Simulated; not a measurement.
A series of calculations on GaPNH7

Part 1: Relaxation

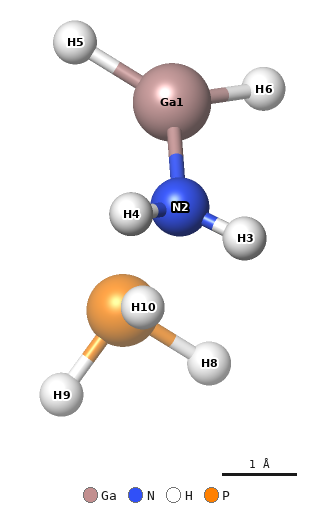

Starting structure of GaPNH$_{7}$. A ball-and-stick model, seen from a free direction.

The run was meant to prepare an end point of a later path (reaction) calculation, from a guessed geometry; whether the relaxed structure still is that end point isn't judged here.

Computed with RKS PBE0/def2-SVP.

The input:
```yaml
crystal:
  periodic: [false, false, false]
  atoms:
    - { symbol: Ga, position_ang: [0.172931, -0.372545, 0.092072] }
    - { symbol: "N", position_ang: [0.041481, -0.40341, 1.977653] }
    - { symbol: H, position_ang: [-0.820398, -0.661456, 2.446653] }
    - { symbol: H, position_ang: [0.845447, -0.602075, 2.563068] }
    - { symbol: H, position_ang: [1.616726, -0.340291, -0.500484] }
    - { symbol: H, position_ang: [-1.190512, -0.349762, -0.671076] }
    - { symbol: P, position_ang: [-0.543091, 2.925333, 0.979423] }
    - { symbol: H, position_ang: [-1.923272, 3.126934, 1.281786] }
    - { symbol: H, position_ang: [-0.07877, 3.933011, 1.877034] }
    - { symbol: H, position_ang: [-0.373643, 1.824562, 1.870772] }
basis:
  gaussian: { orbitals: def2-SVP }
hamiltonian:
  xc: pbe0
relax:
  f_tol: 0.03
  max_steps: 50
```

Launched with:
```bash
dft run input.yaml --threads 2 --pin off --max-ram 3072MiB --backend cpu --events-out ev --progress --plain --runs-dir out
```

Where does the relaxation end?

The atom that moves furthest after the best rigid fit is H10 (1.22 Å). Largest moves by element: H 1.22 Å, N 0.50 Å, Ga 0.45 Å, P 0.40 Å. Some distances before and after: Ga1–P7 3.489 → 2.797 Å, Ga1–N2 1.890 → 1.830 Å, Ga1–H5 1.561 → 1.570 Å, P7–H10 1.427 → 1.421 Å. Among the angles between lasting bonds that change: H5–Ga1–H6 128.4° → 124.7°, Ga1–N2–H3 121.6° → 123.9°. The energy falls by 6.73 kcal/mol in 12 accepted moves (14 points after the start). The largest force component goes from 1.2 to 0.013 eV/Å. The line search rejected the trial steps at points 2, 6 of the run, counted from 0. Cost: 31 s on 2 threads of Arm Neoverse V2, with other jobs on the host, peak memory 0.21 GiB.

Step by step:

```tsv
step	E − E(0), kcal/mol	largest force component, eV/Å	note
0	0.00	1.1679	
1	-1.98	0.7118	
2	-1.57	1.2894	rejected
3	-2.57	0.2949	
4	-2.78	0.0916	
5	-2.94	0.2960	
6	-2.91	0.9565	rejected
7	-3.27	0.3805	
8	-3.71	0.3371	
9	-4.37	0.5583	
10	-4.97	0.7356	
11	-5.92	0.5854	
12	-6.35	0.2842	
13	-6.54	0.3339	
14	-6.73	0.0130
```

The structure at the end:

```xyz
10

Ga    0.0618   -0.0230    0.3498
N     0.0753   -0.9064    1.9529
H    -0.7191   -1.4090    2.3274
H     0.9115   -1.0817    2.4957
H     1.4600    0.4009   -0.2263
H    -1.2567   -0.1367   -0.4968
P    -0.5626    2.5740    1.1789
H    -1.8230    3.1581    0.8757
H     0.2213    3.7221    0.8759
H    -0.6216    2.7819    2.5837
```

After the run, drawn alike:

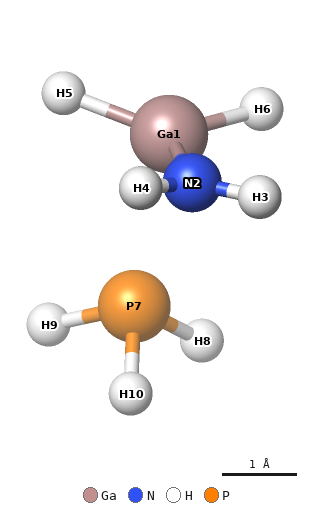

Limits of the set-up: the start holds two separate molecules, 2.3 Å apart at their closest, whose relative position is a soft coordinate and is computed without a dispersion correction.

Part 2: Relaxation

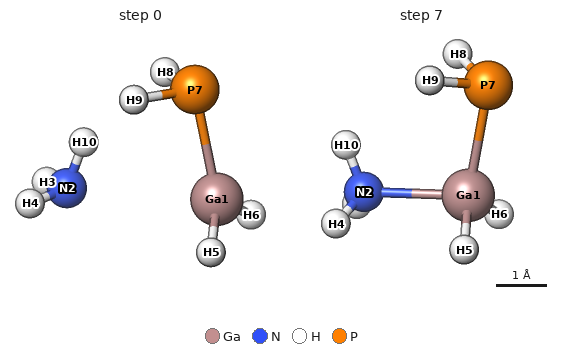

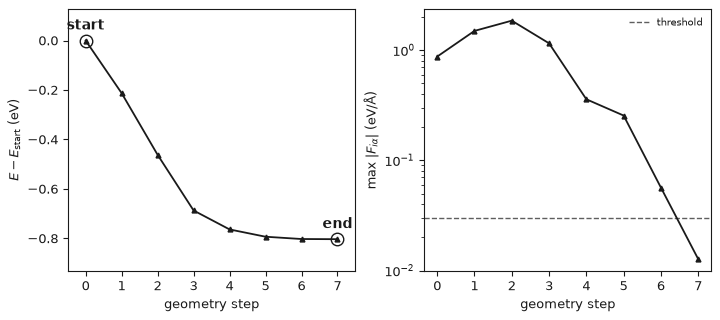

First and last geometry of a relaxation of GaPNH$_{7}$, with the history of the run. The picture is a ball-and-stick view, seen at a tilt.

The run was meant to prepare an end point of a later path (reaction) calculation, from a guessed geometry; whether the relaxed structure still is that end point isn't judged here.

Method: RKS PBE0/def2-SVP.

Input file:
```yaml
crystal:
  periodic: [false, false, false]
  atoms:
    - { symbol: Ga, position_ang: [-0.062099, 0.606613, -0.485282] }
    - { symbol: "N", position_ang: [-0.167274, 0.044492, 2.573232] }
    - { symbol: H, position_ang: [-0.947479, -0.323908, 3.1163] }
    - { symbol: H, position_ang: [0.674826, -0.035829, 3.140194] }
    - { symbol: H, position_ang: [1.426738, 0.187186, -0.75142] }
    - { symbol: H, position_ang: [-1.287271, -0.207092, -1.034931] }
    - { symbol: P, position_ang: [-0.469228, 2.708178, 0.361167] }
    - { symbol: H, position_ang: [-1.582748, 2.358498, 1.183607] }
    - { symbol: H, position_ang: [0.500197, 2.687123, 1.408339] }
    - { symbol: H, position_ang: [-0.338764, 1.05504, 2.405693] }
basis:
  gaussian: { orbitals: def2-SVP }
hamiltonian:
  xc: pbe0
relax:
  f_tol: 0.03
  max_steps: 50
```

Run as
```bash
dft run input.yaml --threads 2 --pin off --max-ram 3072MiB --backend cpu --events-out ev --progress --plain --runs-dir out
```

### Did the run converge, and what did it change?

It converged. The energy falls by 0.803 eV in 7 geometry steps. Largest force component: 0.87 eV/Å at the start, 0.013 eV/Å at the end. The largest move after the best rigid fit is that of H3, 0.74 Å. By element the largest moves are H 0.74 Å, Ga 0.62 Å, N 0.34 Å, P 0.28 Å. Near-neighbour distances that change, for instance: Ga1–N2 3.112 → 2.167 Å, Ga1–P7 2.302 → 2.358 Å, N2–H10 1.039 → 1.020 Å, Ga1–H5 1.570 → 1.580 Å. New bonds form, among them: Ga1–N2 (3.11 → 2.17 Å). Among the angles between lasting bonds that change: H5–Ga1–H6 122.8° → 119.9°, H5–Ga1–P7 118.3° → 115.6°, H8–P7–H9 95.9° → 93.7°.

| step | E − E(0), eV | largest force component, eV/Å |
| --- | --- | --- |
| 0 | 0.0000 | 0.8746 |
| 1 | -0.2127 | 1.4962 |
| 2 | -0.4620 | 1.8526 |
| 3 | -0.6871 | 1.1544 |
| 4 | -0.7637 | 0.3584 |
| 5 | -0.7932 | 0.2550 |
| 6 | -0.8025 | 0.0566 |
| 7 | -0.8031 | 0.0127 |

Part 3: Path

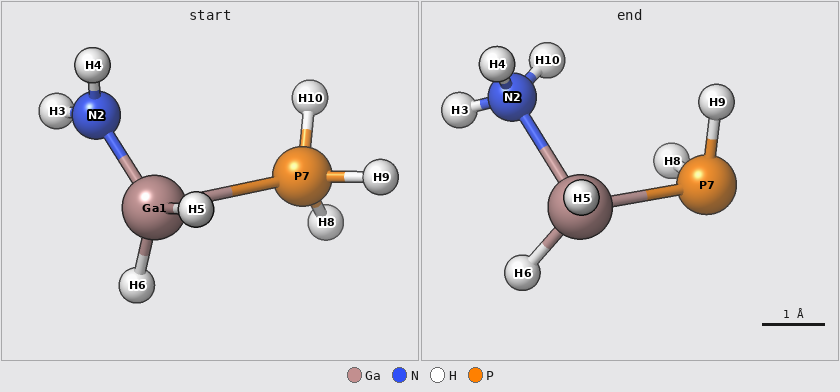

The two relaxed end points of a path for GaPNH₇, made up at the start of GaNH$_{4}$ and PH$_{3}$. Style: ball-and-stick. Shown at a tilt.

Method: RKS PBE0/def2-SVP.

Settings: 5 movable images; climbing image; force threshold 0.03 eV/Å; iteration limit 60.

Start:
```xyz
10

Ga    0.0670   -0.0114    0.3390
N     0.0837   -0.9138    1.9315
H    -0.7085   -1.4247    2.2994
H     0.9203   -1.0914    2.4728
H     1.4634    0.4261   -0.2309
H    -1.2504   -0.1216   -0.5099
P    -0.5707    2.5723    1.1985
H    -1.8339    3.1539    0.9012
H     0.2077    3.7278    0.9098
H    -0.6318    2.7632    2.6056
```

End:
```xyz
10

Ga   -0.0662    0.6069    0.1053
N    -0.1057   -0.0054    2.1834
H    -0.7937   -0.7395    2.3508
H     0.8024   -0.3520    2.4927
H     1.4403    0.2643   -0.2242
H    -1.2230   -0.3152   -0.4486
P    -0.5808    2.9038    0.2474
H    -1.7035    2.7396    1.1216
H     0.3282    3.1866    1.3174
H    -0.3512    0.7913    2.7711
```

**Predict the minimum-energy path and its barrier.**

The highest point, image 4, lies 13.7 kcal/mol above the start and 32.7 kcal/mol above the end; the end is at −18.9 kcal/mol relative to the start. A hydrogen atom shifts from one atom to another. Breaking: P7–H10 (1.42 → 1.59 at the top → 3.30 Å). Forming: N2–H10 (3.81 → 1.55 at the top → 1.02 Å). The band is converged. At the top, the vibrational analysis gives one imaginary mode (1033i cm⁻¹), as a transition state must have.

Energies of the converged images:

| image | path (Å) | E (kcal/mol) |
| --- | --- | --- |
| 0 | 0.00 | 0.0 |
| 1 | 0.96 | 0.1 |
| 2 | 1.93 | 0.0 |
| 3 | 2.89 | 2.0 |
| 4 | 3.85 | 13.7 |
| 5 | 4.64 | -4.8 |
| 6 | 5.43 | -18.9 |

The geometry at the top of the path:

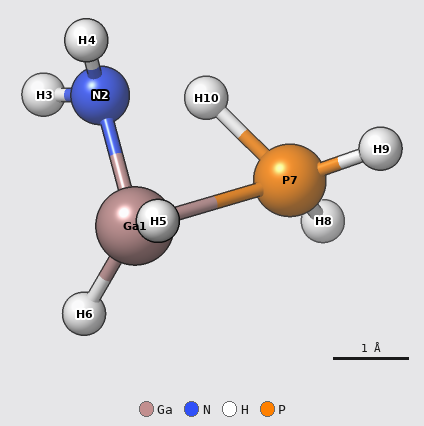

Cost: 4.2 min on 2 threads of Arm Neoverse V2, with other jobs on the host, peak memory 0.22 GiB.
